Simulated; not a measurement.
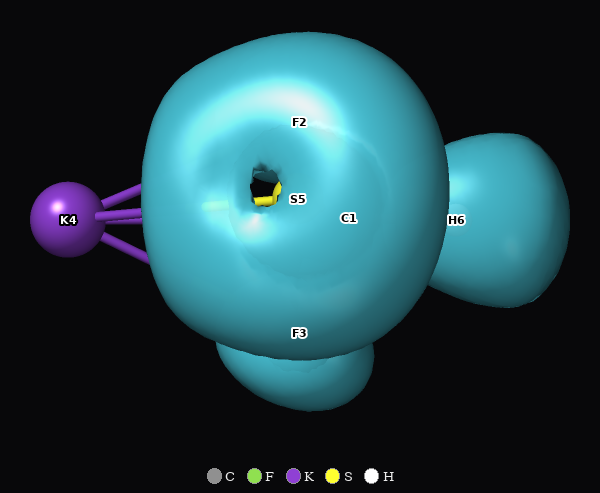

CHF2KS. Isosurface of the ELF at 0.75 (cyan), seen from one side. Core shells and regions of very low density are left out.

Geometry: PBE0-D3(BJ)/def2-SVP.

Theory: isolated molecule in a Gaussian basis; Kohn-Sham density functional theory, functional PBE0.

The calculation's input:

```
crystal:
  periodic: [false, false, false]
  atoms:
    - {symbol: C, position_ang: [0.754617, -1.095421, -1.877897]}
    - {symbol: F, position_ang: [0.798798, -2.492718, -1.661167]}
    - {symbol: F, position_ang: [0.875941, -0.634078, -0.546183]}
    - {symbol: K, position_ang: [-1.390441, -2.013171, -0.200942]}
    - {symbol: S, position_ang: [-0.693885, -0.560075, -2.670078]}
    - {symbol: H, position_ang: [1.706000, -0.840306, -2.369175]}
basis:
  gaussian:
    orbitals: def2-TZVPD
magnetization:
  spin_polarized: false
hamiltonian:
  xc: {name: PBE0}
output: {forces: true, orbitals: {seedname: orbitals}}
```

Command:

```sh
dft run input.yaml --threads 1 --pin off --max-ram 2610MiB --events-out events.jsonl --progress --plain --runs-dir runs
```

Q: Describe the localisation domains.

A: At this value the surface marks out one region between bonded C–S atoms (shared pairs), one region around a hydrogen nucleus, two regions on F in which the atom's valence shell and bonds are merged and one region wrapped around S (its valence shell).

Values along some short contacts:
C–F (1.41 Å): the ELF peaks at about 0.80 between the atoms; a shared but strongly polarised pair. C–S (1.74 Å): the ELF peaks at about 0.95 between the atoms (localised, covalent bonding).

Cost: the run behind this (6 atoms in its input) took 15 s on one thread of Arm Neoverse V2. The host was shared, so the time is rough. The program was a development build.
